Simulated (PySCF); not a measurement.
# How the numerical set-up moves the result for RbLi⁺

Aim: see how much the energy and properties of RbLi⁺ depend on the numerical set-up.

Computed with PySCF 2.14.0. Level: method and basis as typed in the scripts.

3 further runs of the same task are left out: 2 for a known fault of the program, 1 that didn't finish.

### 1 The system as given

RbLi⁺: 2 atoms, charge 1, spin multiplicity 2.

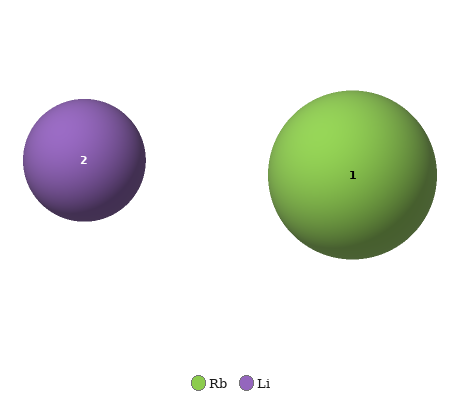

As it starts; rubidium green, lithium purple; atoms are numbered from 1 in the order of the file.

### 2 Base script

File input.py:

```python
from pyscf import gto, scf, mp

mol = gto.M(
    atom='Rb 0 0 0; Li 0 0 3.273',
    basis='lanl2dz',
    ecp={'Rb': 'lanl2dz'},
    charge=1,
    spin=1,
    verbose=4,
)
mf = scf.UHF(mol)
mf.kernel()
mp.MP2(mf).kernel()
mf.dip_moment()
print('orbital energies (hartree):', [e[max(0, n-3):n+3].round(4) for e, n in zip(mf.mo_energy, mol.nelec)])
```

The run is started by

```bash
> OMP_NUM_THREADS=1 python input.py
```

Its log is not repeated here.

In short: E(SCF) = -30.876168 Eh, 8 cycles, E(MP2) − E(SCF) = -0.00083 Eh, ⟨S²⟩ = 0.750.

The bond length is a typed value, not an optimised one. The dipole of an ion depends on the origin.

### 3 Density fitting auto

Run 1 changes density fitting: none → auto.

Edit input.py of step 2 so:

```diff
@@ -11,2 +11,3 @@
 mf = scf.UHF(mol)
+mf = mf.density_fit()
 mf.kernel()
```

The run is started by

```bash
> OMP_NUM_THREADS=1 python input.py
```

Log:

```text
PySCF version 2.14.0

[INPUT] verbose = 4
[INPUT] num. atoms = 2
[INPUT] num. electrons = 11
[INPUT] charge = 1
[INPUT] spin (= nelec alpha-beta = 2S) = 1
[INPUT] symmetry False subgroup None
[INPUT] Mole.unit = angstrom
[INPUT] Symbol           X                Y                Z      unit          X                Y                Z       unit  Magmom
[INPUT]  1 Rb     0.000000000000   0.000000000000   0.000000000000 AA    0.000000000000   0.000000000000   0.000000000000 Bohr   0.0
[INPUT]  2 Li     0.000000000000   0.000000000000   3.273000000000 AA    0.000000000000   0.000000000000   6.185073605701 Bohr   0.0

nuclear repulsion = 4.36534821107241
number of shells = 10
number of NR pGTOs = 45
number of NR cGTOs = 21
basis = lanl2dz
ecp = {'Rb': 'lanl2dz'}

******** <class 'pyscf.df.df_jk.DFUHF'> ********
method = DFUHF
initial guess = minao
damping factor = 0
level_shift factor = 0
DIIS = <class 'pyscf.scf.diis.CDIIS'>
diis_start_cycle = 1
diis_space = 8
diis_damp = 0
SCF conv_tol = 1e-09
SCF conv_tol_grad = None
SCF max_cycles = 50
direct_scf = False
number electrons alpha = 6  beta = 5
Set gradient conv threshold to 3.16228e-05
******** <class 'pyscf.df.df.DF'> ********
auxbasis = None
ETB for Li: l = 0, exps = 0.05728 * 2^n , n = 0..14
ETB for Li: l = 1, exps = 0.05210635277967553 * 2^n , n = 0..10
ETB for Li: l = 2, exps = 0.0474 * 2^n , n = 0..5
ETB for Rb: l = 0, exps = 0.031 * 2^n , n = 0..6
ETB for Rb: l = 1, exps = 0.027727242920997392 * 2^n , n = 0..7
ETB for Rb: l = 2, exps = 0.0248 * 2^n , n = 0..8

WARN: Even tempered Gaussians are generated as DF auxbasis for  Li Rb

init E= -31.0494566979636
[... the frontier-level lines of each cycle are left out ...]

cycle= 1 E= -30.8598519201887  delta_E= 0.19  |g|= 0.0582  |ddm|= 0.772
cycle= 2 E= -30.8727725440633  delta_E= -0.0129  |g|= 0.0255  |ddm|= 0.234
cycle= 3 E= -30.8766322658355  delta_E= -0.00386  |g|= 0.00949  |ddm|= 0.171
cycle= 4 E= -30.8772345889546  delta_E= -0.000602  |g|= 0.00224  |ddm|= 0.0918
cycle= 5 E= -30.8772719606146  delta_E= -3.74e-05  |g|= 0.000691  |ddm|= 0.0198
cycle= 6 E= -30.8772763733221  delta_E= -4.41e-06  |g|= 0.000182  |ddm|= 0.00594
cycle= 7 E= -30.8772766751313  delta_E= -3.02e-07  |g|= 1.26e-05  |ddm|= 0.00183
cycle= 8 E= -30.8772766759053  delta_E= -7.74e-10  |g|= 1.46e-06  |ddm|= 0.00016
Extra cycle  E= -30.8772766759112  delta_E= -5.93e-12  |g|= 4.58e-07  |ddm|= 2.05e-05
converged SCF energy = -30.8772766759112  <S^2> = 0.75009359  2S+1 = 2.0000936

******** <class 'pyscf.mp.dfump2.DFUMP2'> ********
nocc = (np.int64(6), np.int64(5)), nmo = (21, 21)
E(DFUMP2) = -30.8781062444985  E_corr = -0.000829568587290785
E(SCS-DFUMP2) = -30.8781048962743  E_corr = -0.000828220363037769
E_corr(same-spin) = -0.000192994548128276
E_corr(oppo-spin) = -0.000636574039162509

WARN: System has nonzero charge 1; the dipole moment is origin-dependent.
Location of origin: [0. 0. 0.]

Dipole moment(X, Y, Z, Debye):  0.00000,  0.00000,  4.30678
orbital energies (hartree): [array([-0.964 , -0.964 , -0.3578, -0.1142, -0.1042, -0.1042]), array([-0.9627, -0.9627, -0.9623, -0.1274, -0.0977, -0.0824])]
```

Wall time 0.45 s (1 thread of Intel Xeon 6975P-C, shared host).

Result: E(SCF) = -30.877277 Eh (-0.0302 eV from the base), 8 cycles, E(MP2) − E(SCF) = -0.00083 Eh, ⟨S²⟩ = 0.750.

### 4 Sto-3g (core potential off)

Run 2 changes basis set: lanl2dz → sto-3g; core potential: on → off. The core potential changes with it: totals don't compare.

Edit input.py of step 2 so:

```diff
@@ -4,4 +4,3 @@
     atom='Rb 0 0 0; Li 0 0 3.273',
-    basis='lanl2dz',
-    ecp={'Rb': 'lanl2dz'},
+    basis='sto-3g',
     charge=1,
```

The run is started by

```bash
> OMP_NUM_THREADS=1 python input.py
```

Log:

```text
[... 4 set-up lines left out, the same as in an earlier log ...]
[INPUT] num. electrons = 39
[... 8 set-up lines left out, the same as in an earlier log ...]
nuclear repulsion = 17.9464315344088
number of shells = 13
number of NR pGTOs = 81
number of NR cGTOs = 27
basis = sto-3g
ecp = {}
[... 1 set-up line left out, the same as in an earlier log ...]
******** <class 'pyscf.scf.uhf.UHF'> ********
method = UHF
[... 10 set-up lines left out, the same as in an earlier log ...]
direct_scf = True
direct_scf_tol = 1e-13
number electrons alpha = 20  beta = 19
[... 1 set-up line left out, the same as in an earlier log ...]
init E= -2910.34643094978
[... the frontier-level lines of each cycle are left out ...]

cycle= 1 E= -2914.94805783888  delta_E= -4.6  |g|= 0.167  |ddm|= 1.01
cycle= 2 E= -2914.96627412418  delta_E= -0.0182  |g|= 0.0236  |ddm|= 0.365
cycle= 3 E= -2914.967323559  delta_E= -0.00105  |g|= 0.0091  |ddm|= 0.0802
cycle= 4 E= -2914.96770336507  delta_E= -0.00038  |g|= 0.00295  |ddm|= 0.0685
cycle= 5 E= -2914.96777503906  delta_E= -7.17e-05  |g|= 0.00104  |ddm|= 0.0296
cycle= 6 E= -2914.96778450639  delta_E= -9.47e-06  |g|= 0.000121  |ddm|= 0.0141
cycle= 7 E= -2914.96778457031  delta_E= -6.39e-08  |g|= 1.96e-05  |ddm|= 0.00117
cycle= 8 E= -2914.96778457082  delta_E= -5.06e-10  |g|= 2.87e-06  |ddm|= 6.19e-05
Extra cycle  E= -2914.96778457083  delta_E= -6.37e-12  |g|= 1.15e-06  |ddm|= 6.04e-06
converged SCF energy = -2914.96778457083  <S^2> = 0.75006551  2S+1 = 2.0000655

******** <class 'pyscf.mp.ump2.UMP2'> ********
nocc = (np.int64(20), np.int64(19)), nmo = (27, 27)
E(UMP2) = -2914.98547579937  E_corr = -0.0176912285403268
E(SCS-UMP2) = -2914.98539342559  E_corr = -0.0176088547589912
E_corr(same-spin) = -0.00417763787238566
E_corr(oppo-spin) = -0.0135135906679411

WARN: System has nonzero charge 1; the dipole moment is origin-dependent.
Location of origin: [0. 0. 0.]

Dipole moment(X, Y, Z, Debye): -0.00000, -0.00000,  3.31477
orbital energies (hartree): [array([-0.9705, -0.9705, -0.3449, -0.0272, -0.0206, -0.0206]), array([-0.9693, -0.9693, -0.9675, -0.0576,  0.0157,  0.0337])]
```

Wall time 0.56 s (1 thread of Intel Xeon 6975P-C, shared host).

This run: E(SCF) = -2914.967785 Eh, 8 cycles, E(MP2) − E(SCF) = -0.01769 Eh, ⟨S²⟩ = 0.750.

No relativity is included for the heavy element.

### 5 Def2-tzvp

Run 3 changes basis set: lanl2dz → def2-tzvp. The core potential changes with it: totals don't compare.

Edit input.py of step 2 so:

```diff
@@ -4,4 +4,4 @@
     atom='Rb 0 0 0; Li 0 0 3.273',
-    basis='lanl2dz',
-    ecp={'Rb': 'lanl2dz'},
+    basis='def2-tzvp',
+    ecp={'Rb': 'def2-tzvp'},
     charge=1,
```

The run is started by

```bash
> OMP_NUM_THREADS=1 python input.py
```

Log:

```text
[... 14 set-up lines left out, the same as in an earlier log ...]
number of shells = 21
number of NR pGTOs = 63
number of NR cGTOs = 47
basis = def2-tzvp
ecp = {'Rb': 'def2-tzvp'}
[... 17 set-up lines left out, the same as in an earlier log ...]
init E= -28.4155290647085
[... the frontier-level lines of each cycle are left out ...]

cycle= 1 E= -31.0721617101941  delta_E= -2.66  |g|= 0.231  |ddm|= 1.61
cycle= 2 E= -31.0919991836976  delta_E= -0.0198  |g|= 0.032  |ddm|= 0.35
cycle= 3 E= -31.0955479574708  delta_E= -0.00355  |g|= 0.0143  |ddm|= 0.163
cycle= 4 E= -31.0966906764681  delta_E= -0.00114  |g|= 0.00487  |ddm|= 0.13
cycle= 5 E= -31.0968284289376  delta_E= -0.000138  |g|= 0.000681  |ddm|= 0.0716
cycle= 6 E= -31.0968297354761  delta_E= -1.31e-06  |g|= 0.000158  |ddm|= 0.00909
cycle= 7 E= -31.0968297842106  delta_E= -4.87e-08  |g|= 2.6e-05  |ddm|= 0.00177
cycle= 8 E= -31.0968297860894  delta_E= -1.88e-09  |g|= 7.7e-06  |ddm|= 0.00023
cycle= 9 E= -31.0968297863717  delta_E= -2.82e-10  |g|= 3.24e-06  |ddm|= 5.43e-05
Extra cycle  E= -31.0968297864193  delta_E= -4.76e-11  |g|= 2.01e-06  |ddm|= 1.46e-05
converged SCF energy = -31.0968297864193  <S^2> = 0.75011017  2S+1 = 2.0001102

******** <class 'pyscf.mp.ump2.UMP2'> ********
nocc = (np.int64(6), np.int64(5)), nmo = (47, 47)
E(UMP2) = -31.1906417186064  E_corr = -0.0938119321871736
E(SCS-UMP2) = -31.1936090093118  E_corr = -0.0967792228925078
E_corr(same-spin) = -0.0182251104601159
E_corr(oppo-spin) = -0.0755868217270576

WARN: System has nonzero charge 1; the dipole moment is origin-dependent.
Location of origin: [0. 0. 0.]

Dipole moment(X, Y, Z, Debye):  0.00000, -0.00000,  4.24216
orbital energies (hartree): [array([-0.9792, -0.9792, -0.36  , -0.1139, -0.1064, -0.1064]), array([-0.978 , -0.978 , -0.9772, -0.1287, -0.0975, -0.0824])]
```

Wall time 0.66 s (1 thread of Intel Xeon 6975P-C, shared host).

Result: E(SCF) = -31.096830 Eh, 9 cycles, E(MP2) − E(SCF) = -0.09381 Eh, ⟨S²⟩ = 0.750.

### 6 Def2-svp

Run 4 changes basis set: lanl2dz → def2-svp. The core potential changes with it: totals don't compare.

Edit input.py of step 2 so:

```diff
@@ -4,4 +4,4 @@
     atom='Rb 0 0 0; Li 0 0 3.273',
-    basis='lanl2dz',
-    ecp={'Rb': 'lanl2dz'},
+    basis='def2-svp',
+    ecp={'Rb': 'def2-svp'},
     charge=1,
```

The run is started by

```bash
> OMP_NUM_THREADS=1 python input.py
```

Log:

```text
[... 14 set-up lines left out, the same as in an earlier log ...]
number of shells = 15
number of NR pGTOs = 51
number of NR cGTOs = 33
basis = def2-svp
ecp = {'Rb': 'def2-svp'}
[... 17 set-up lines left out, the same as in an earlier log ...]
init E= -28.2757834730669
[... the frontier-level lines of each cycle are left out ...]

cycle= 1 E= -31.065992700506  delta_E= -2.79  |g|= 0.233  |ddm|= 1.05
cycle= 2 E= -31.084702551425  delta_E= -0.0187  |g|= 0.0307  |ddm|= 0.386
cycle= 3 E= -31.0883333237456  delta_E= -0.00363  |g|= 0.0149  |ddm|=  0.2
cycle= 4 E= -31.0896733325564  delta_E= -0.00134  |g|= 0.00416  |ddm|= 0.178
cycle= 5 E= -31.089775901282  delta_E= -0.000103  |g|= 0.000779  |ddm|= 0.0635
cycle= 6 E= -31.0897786586384  delta_E= -2.76e-06  |g|= 0.000272  |ddm|= 0.00695
cycle= 7 E= -31.089779081214  delta_E= -4.23e-07  |g|= 0.000127  |ddm|= 0.00162
cycle= 8 E= -31.089779215902  delta_E= -1.35e-07  |g|= 4.24e-05  |ddm|= 0.00173
cycle= 9 E= -31.0897792300431  delta_E= -1.41e-08  |g|= 5.56e-06  |ddm|= 0.000602
cycle= 10 E= -31.0897792301655  delta_E= -1.22e-10  |g|= 7.49e-07  |ddm|= 7.21e-05
Extra cycle  E= -31.0897792301664  delta_E= -8.46e-13  |g|= 2.85e-07  |ddm|= 4.9e-06
converged SCF energy = -31.0897792301664  <S^2> = 0.75011966  2S+1 = 2.0001197

******** <class 'pyscf.mp.ump2.UMP2'> ********
nocc = (np.int64(6), np.int64(5)), nmo = (33, 33)
E(UMP2) = -31.1411252078767  E_corr = -0.0513459777103047
E(SCS-UMP2) = -31.139196503361  E_corr = -0.0494172731946528
E_corr(same-spin) = -0.0140745000665917
E_corr(oppo-spin) = -0.037271477643713

WARN: System has nonzero charge 1; the dipole moment is origin-dependent.
Location of origin: [0. 0. 0.]

Dipole moment(X, Y, Z, Debye): -0.00000,  0.00000,  4.58946
orbital energies (hartree): [array([-0.9759, -0.9759, -0.3568, -0.1125, -0.1047, -0.1047]), array([-0.9747, -0.9747, -0.9733, -0.1272, -0.0977, -0.0801])]
```

Wall time 0.59 s (1 thread of Intel Xeon 6975P-C, shared host).

Outcome: E(SCF) = -31.089779 Eh, 10 cycles, E(MP2) − E(SCF) = -0.05135 Eh, ⟨S²⟩ = 0.750.

### 7 Comparison

| run | E(SCF) (hartree) | from base (eV) | cycles | gap, α spin (eV) | functions | after the SCF |
| --- | --- | --- | --- | --- | --- | --- |
| base | -30.876168 | 0 | 8 | 6.63 | 21 | MP2 correlation -0.023 eV |
| density fitting auto | -30.877277 | -0.0302 | 8 | 6.63 | 21 | MP2 correlation -0.023 eV |
| sto-3g (core potential off) | -2914.967785 | not comparable | 8 | 8.65 | 27 | MP2 correlation -0.481 eV |
| def2-tzvp | -31.096830 | not comparable | 9 | 6.70 | 47 | MP2 correlation -2.553 eV |
| def2-svp | -31.089779 | not comparable | 10 | 6.65 | 33 | MP2 correlation -1.397 eV |

Wall time on 1 thread of Intel Xeon 6975P-C, shared host, start-up included: base 0.6 s; density fitting auto 0.45 s; sto-3g (core potential off) 0.56 s; def2-tzvp 0.66 s; def2-svp 0.59 s.

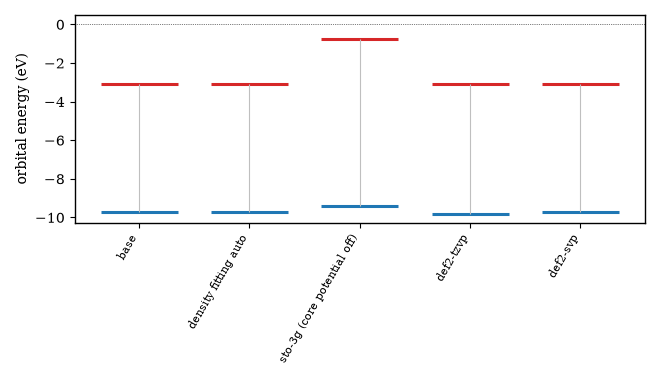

Frontier levels by run: filled blue, empty red. Open-shell runs show the α spin alone.

What this shows: Total energies from different bases, Hamiltonians or methods carry different errors, so properties are taken as differences within one set-up.
